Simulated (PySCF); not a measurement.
**Run report: C2H8O2Si, geometry relaxation**

C2H8O2Si, computed with PBE0-D3(BJ)/def2-SVP geometry optimisation, gas phase (PySCF 2.14.0).

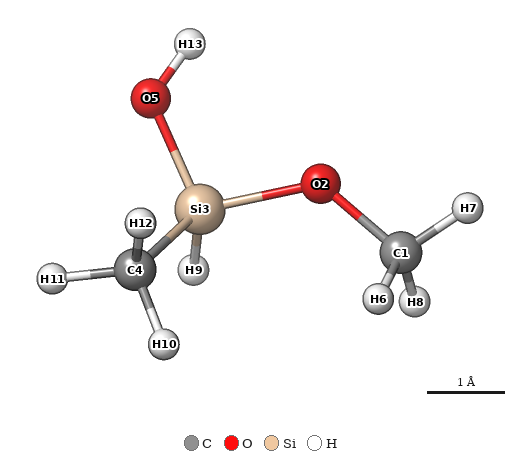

*The starting structure (ball-and-stick view, seen at a tilt; atoms are numbered from 1 in the order of the input).*

**Summary**

| quantity | value |
| --- | --- |
| outcome | converged |
| total energy | −520.409958 hartree |
| dipole moment | 1.34 D |
| point group | C1 |
| hardware | 1 CPU thread, shared host |
| wall time | 45 s |
| peak memory | 0.48 GiB |

**The input**
```
{"job": {"xc": "PBE0", "basis": "def2-SVP", "d3": "d3bj", "grid": 1, "shake": 0.01, "kind": "geom"}, "charge": 0, "multiplicity": 1}
C      1.620520    -1.223900     0.278040
O      1.046990     0.051240     0.536420
Si    -0.150450     0.823870    -0.291640
C     -1.751220    -0.097230    -0.276630
O     -0.335930     2.202850     0.526710
H      0.821390    -1.962770     0.232270
H      2.310430    -1.437700     1.075650
H      2.149320    -1.187220    -0.684910
H      0.317560     1.100780    -1.633870
H     -1.720720    -1.048210    -0.793470
H     -2.572660     0.483180    -0.739760
H     -2.103170    -0.309710     0.749500
H      0.373750     2.587940     1.011360
```

The first line tells a small driver script what to run in PySCF; the rest is the geometry in Å.

Command:
```bash
OMP_NUM_THREADS=1 python <driver script> task.json out
```

**Output**
```
step   0  E = -520.40349581  max force = 0.032741
step   1  E = -520.40934909  max force = 0.004337
step   2  E = -520.40959790  max force = 0.001771
step   3  E = -520.40967457  max force = 0.001254
step   4  E = -520.40975615  max force = 0.001279
step   5  E = -520.40981889  max force = 0.001176
step   6  E = -520.40988414  max force = 0.001063
step   7  E = -520.40993043  max force = 0.001063
step   8  E = -520.40995163  max force = 0.000784
step   9  E = -520.40995848  max force = 0.000280
optimisation converged
```

**Trajectory as extended XYZ (Å, eV, eV/Å), 10 frames, from step=0 to step=9**
```
13
Properties=species:S:1:pos:R:3:forces:R:3 step=0 energy=-14160.90041
C     1.6205   -1.2239    0.2780   -0.9484   1.6836  -0.5297
O     1.0470    0.0512    0.5364    0.6559  -0.8526   0.2572
Si   -0.1505    0.8239   -0.2916    0.0647  -0.7437   0.2825
C    -1.7512   -0.0972   -0.2766   -0.8279   0.3569   0.3664
O    -0.3359    2.2029    0.5267   -1.3035   0.9384   0.1714
H     0.8214   -1.9628    0.2323   -0.0787  -0.6327   0.0113
H     2.3104   -1.4377    1.0756    0.5314  -0.3661   0.5399
H     2.1493   -1.1872   -0.6849    0.1966  -0.2917  -0.0976
H     0.3176    1.1008   -1.6339    0.2116   0.0569  -0.9840
H    -1.7207   -1.0482   -0.7935    0.1692  -0.5583  -0.3986
H    -2.5727    0.4832   -0.7398    0.2455   0.0221  -0.0500
H    -2.1032   -0.3097    0.7495    0.2556   0.0823  -0.0071
H     0.3738    2.5879    1.0114    0.8280   0.3048   0.4383
13
Properties=species:S:1:pos:R:3:forces:R:3 step=1 energy=-14161.05969
C     1.3406   -0.9693    0.3474    0.1656  -0.1767   0.2082
O     0.8174    0.2747    0.6880   -0.1456   0.1818   0.0312
Si   -0.3360    1.1328   -0.1510   -0.0510  -0.0020  -0.2230
C    -1.9776    0.2657   -0.2436    0.0485  -0.1672   0.0852
O    -0.5828    2.5432    0.6796    0.0767   0.0142   0.1076
H     0.5649   -1.7594    0.3115    0.0300   0.0442  -0.0137
H     2.0750   -1.2597    1.1228   -0.0924  -0.0149  -0.1716
H     1.8630   -0.9589   -0.6271   -0.0078   0.0177  -0.0254
H     0.1751    1.3872   -1.5430    0.0359   0.0020   0.1237
H    -1.9183   -0.7004   -0.7715    0.0619   0.0482   0.0087
H    -2.7091    0.8860   -0.7759   -0.0755   0.1161  -0.0763
H    -2.3681    0.0796    0.7676   -0.0121  -0.0080   0.0460
H     0.1729    2.9271    1.1363   -0.0342  -0.0555  -0.1007
13
Properties=species:S:1:pos:R:3:forces:R:3 step=2 energy=-14161.06646
C     1.3372   -0.9641    0.3511    0.0087  -0.0142  -0.0343
O     0.8057    0.2788    0.6978    0.0036  -0.0266   0.0911
Si   -0.3423    1.1325   -0.1509   -0.0183   0.0004  -0.0800
C    -1.9804    0.2602   -0.2405   -0.0396  -0.0060   0.0234
O    -0.5791    2.5426    0.6814   -0.0330   0.0168   0.0607
H     0.5627   -1.7526    0.3022    0.0005   0.0028  -0.0001
H     2.0731   -1.2701    1.1118   -0.0153   0.0328  -0.0078
H     1.8550   -0.9384   -0.6262   -0.0002  -0.0050  -0.0091
H     0.1884    1.3884   -1.5293    0.0179  -0.0044   0.0170
H    -1.9061   -0.7036   -0.7681    0.0232   0.0098  -0.0096
H    -2.7125    0.8820   -0.7801    0.0085  -0.0058   0.0041
H    -2.3731    0.0732    0.7713    0.0135   0.0050  -0.0116
H     0.1882    2.9198    1.1205    0.0307  -0.0056  -0.0439
13
Properties=species:S:1:pos:R:3:forces:R:3 step=3 energy=-14161.06854
C     1.3336   -0.9616    0.3488   -0.0126   0.0341  -0.0645
O     0.7960    0.2756    0.7088    0.0049  -0.0516   0.0637
Si   -0.3467    1.1315   -0.1458    0.0063   0.0056  -0.0148
C    -1.9833    0.2578   -0.2388   -0.0301   0.0451  -0.0102
O    -0.5769    2.5420    0.6884   -0.0581   0.0051   0.0372
H     0.5632   -1.7529    0.2919   -0.0061  -0.0091   0.0045
H     2.0701   -1.2684    1.1058    0.0256  -0.0017   0.0283
H     1.8511   -0.9236   -0.6287   -0.0044  -0.0036   0.0000
H     0.1969    1.3876   -1.5172    0.0093  -0.0082  -0.0222
H    -1.8983   -0.7035   -0.7686    0.0018  -0.0056  -0.0082
H    -2.7149    0.8786   -0.7813    0.0132  -0.0282   0.0159
H    -2.3770    0.0683    0.7719    0.0099  -0.0012  -0.0101
H     0.2031    2.9171    1.1058    0.0403   0.0192  -0.0197
13
Properties=species:S:1:pos:R:3:forces:R:3 step=4 energy=-14161.07076
C     1.3303   -0.9599    0.3442   -0.0206   0.0620  -0.0599
O     0.7802    0.2645    0.7311   -0.0146  -0.0552   0.0134
Si   -0.3519    1.1291   -0.1326    0.0364   0.0069   0.0419
C    -1.9886    0.2580   -0.2368    0.0039   0.0658  -0.0317
O    -0.5758    2.5414    0.7027   -0.0343  -0.0242   0.0060
H     0.5679   -1.7577    0.2727   -0.0044  -0.0139   0.0097
H     2.0719   -1.2726    1.0933    0.0337  -0.0161   0.0340
H     1.8446   -0.8969   -0.6340   -0.0044  -0.0034   0.0052
H     0.2100    1.3814   -1.4972    0.0019  -0.0095  -0.0324
H    -1.8905   -0.7003   -0.7699   -0.0175  -0.0156   0.0009
H    -2.7189    0.8761   -0.7832    0.0042  -0.0245   0.0145
H    -2.3853    0.0637    0.7712   -0.0017  -0.0111   0.0005
H     0.2227    2.9219    1.0794    0.0174   0.0389  -0.0021
13
Properties=species:S:1:pos:R:3:forces:R:3 step=5 energy=-14161.07247
C     1.3302   -0.9609    0.3388   -0.0027   0.0477  -0.0219
O     0.7642    0.2471    0.7543   -0.0393  -0.0349  -0.0256
Si   -0.3543    1.1240   -0.1172    0.0400   0.0150   0.0605
C    -1.9947    0.2622   -0.2351    0.0228   0.0457  -0.0265
O    -0.5754    2.5393    0.7163    0.0101  -0.0460  -0.0199
H     0.5789   -1.7680    0.2530   -0.0014  -0.0088   0.0092
H     2.0785   -1.2786    1.0800    0.0222  -0.0166   0.0159
H     1.8407   -0.8703   -0.6392   -0.0041  -0.0019   0.0040
H     0.2244    1.3692   -1.4771   -0.0005  -0.0065  -0.0194
H    -1.8916   -0.6948   -0.7698   -0.0222  -0.0141   0.0071
H    -2.7220    0.8799   -0.7847   -0.0017  -0.0080   0.0086
H    -2.3965    0.0639    0.7699   -0.0071  -0.0111   0.0045
H     0.2345    2.9357    1.0517   -0.0162   0.0394   0.0034
13
Properties=species:S:1:pos:R:3:forces:R:3 step=6 energy=-14161.07425
C     1.3345   -0.9645    0.3337    0.0224   0.0115   0.0230
O     0.7436    0.2196    0.7818   -0.0535  -0.0080  -0.0487
Si   -0.3550    1.1139   -0.0986    0.0269   0.0263   0.0512
C    -2.0036    0.2711   -0.2333    0.0273  -0.0031  -0.0085
O    -0.5758    2.5340    0.7281    0.0510  -0.0547  -0.0357
H     0.6009   -1.7861    0.2302    0.0020   0.0014   0.0056
H     2.0923   -1.2853    1.0655    0.0012  -0.0047  -0.0085
H     1.8400   -0.8388   -0.6429   -0.0035   0.0000   0.0002
H     0.2440    1.3476   -1.4533   -0.0006  -0.0005   0.0019
H    -1.9039   -0.6869   -0.7679   -0.0164  -0.0041   0.0092
H    -2.7240    0.8925   -0.7863   -0.0055   0.0148  -0.0010
H    -2.4137    0.0710    0.7681   -0.0076  -0.0027   0.0063
H     0.2376    2.9606    1.0159   -0.0437   0.0238   0.0050
13
Properties=species:S:1:pos:R:3:forces:R:3 step=7 energy=-14161.07551
C     1.3437   -0.9692    0.3320    0.0355  -0.0170   0.0437
O     0.7244    0.1914    0.8019   -0.0451   0.0079  -0.0447
Si   -0.3550    1.1014   -0.0852    0.0079   0.0295   0.0198
C    -2.0133    0.2807   -0.2330    0.0124  -0.0429   0.0062
O    -0.5778    2.5254    0.7331    0.0547  -0.0381  -0.0259
H     0.6301   -1.8067    0.2150    0.0029   0.0086   0.0016
H     2.1105   -1.2857    1.0572   -0.0126   0.0072  -0.0205
H     1.8446   -0.8142   -0.6428   -0.0030   0.0013  -0.0031
H     0.2616    1.3252   -1.4348   -0.0002   0.0035   0.0151
H    -1.9256   -0.6793   -0.7663   -0.0051   0.0059   0.0058
H    -2.7239    0.9113   -0.7877   -0.0032   0.0244  -0.0061
H    -2.4314    0.0832    0.7659   -0.0033   0.0078   0.0044
H     0.2290    2.9853    0.9855   -0.0407   0.0019   0.0036
13
Properties=species:S:1:pos:R:3:forces:R:3 step=8 energy=-14161.07608
C     1.3528   -0.9720    0.3337    0.0256  -0.0156   0.0317
O     0.7152    0.1773    0.8062   -0.0250   0.0057  -0.0231
Si   -0.3557    1.0934   -0.0828   -0.0002   0.0172  -0.0036
C    -2.0198    0.2856   -0.2347   -0.0028  -0.0403   0.0080
O    -0.5805    2.5173    0.7324    0.0238  -0.0101  -0.0067
H     0.6520   -1.8199    0.2150    0.0019   0.0062   0.0003
H     2.1247   -1.2788    1.0576   -0.0103   0.0087  -0.0144
H     1.8506   -0.8071   -0.6409   -0.0019   0.0006  -0.0037
H     0.2682    1.3152   -1.4294    0.0000   0.0021   0.0122
H    -1.9442   -0.6756   -0.7675    0.0028   0.0078   0.0015
H    -2.7229    0.9255   -0.7887    0.0005   0.0155  -0.0047
H    -2.4415    0.0928    0.7638    0.0010   0.0102   0.0016
H     0.2179    2.9949    0.9763   -0.0155  -0.0080   0.0009
13
Properties=species:S:1:pos:R:3:forces:R:3 step=9 energy=-14161.07627
C     1.3589   -0.9724    0.3369    0.0092  -0.0006   0.0091
O     0.7123    0.1742    0.8031   -0.0081  -0.0054  -0.0039
Si   -0.3574    1.0902   -0.0860    0.0017   0.0019  -0.0083
C    -2.0236    0.2862   -0.2372   -0.0070  -0.0144   0.0034
O    -0.5829    2.5124    0.7300   -0.0059   0.0096   0.0034
H     0.6644   -1.8259    0.2230    0.0006   0.0014   0.0013
H     2.1337   -1.2689    1.0613   -0.0015   0.0047  -0.0030
H     1.8544   -0.8086   -0.6392   -0.0012  -0.0006  -0.0019
H     0.2681    1.3136   -1.4310   -0.0004  -0.0003   0.0025
H    -1.9543   -0.6752   -0.7699    0.0042   0.0032  -0.0008
H    -2.7226    0.9319   -0.7906    0.0017   0.0021  -0.0017
H    -2.4458    0.0979    0.7619    0.0021   0.0058  -0.0002
H     0.2116    2.9932    0.9786    0.0047  -0.0073   0.0000
```

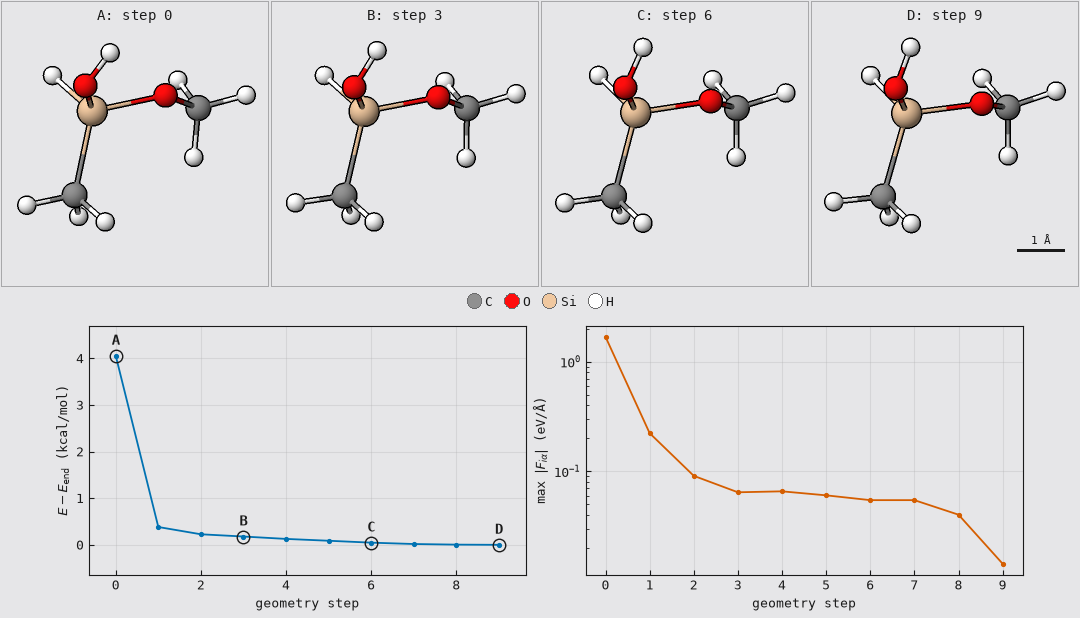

*Frames of the relaxation (ball-and-stick view, seen at a tilt) above the curves, on which the letters mark them (steps are counted from 0).*

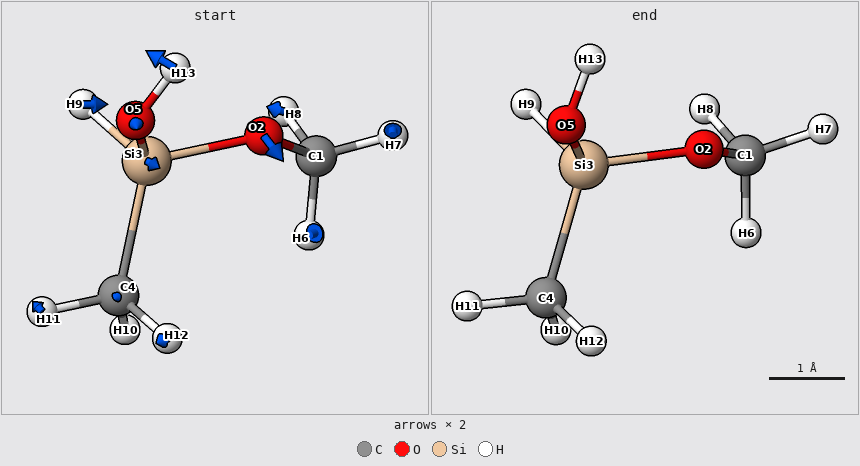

*Before (left) and after (right) the relaxation, at one scale (ball-and-stick view, seen at a tilt). The blue arrows give the displacements, magnified 2 times.*

The energy falls by 4.06 kcal/mol in 9 geometry steps. Largest force component: 1.7 eV/Å at the start, 0.014 eV/Å at the end. The largest moves after the best rigid fit, 0.24 Å, are those of O2 and H13. By element the largest moves are H 0.24 Å, O 0.23 Å, Si 0.12 Å, C 0.06 Å. Among the contacts that change: Si3–H9 1.448 → 1.500 Å, Si3–O5 1.614 → 1.655 Å, C1–O2 1.422 → 1.397 Å, C1–H7 1.076 → 1.101 Å. Among the angles that change: Si3–O5–H13 121.6° → 116.4°, O2–Si3–O5 103.3° → 107.3°, H6–C1–H7 111.5° → 107.6°. (Atoms are counted from 1 in the order of the input.)

Hardware: one thread of Arm Neoverse V1. The machine was shared with other jobs.
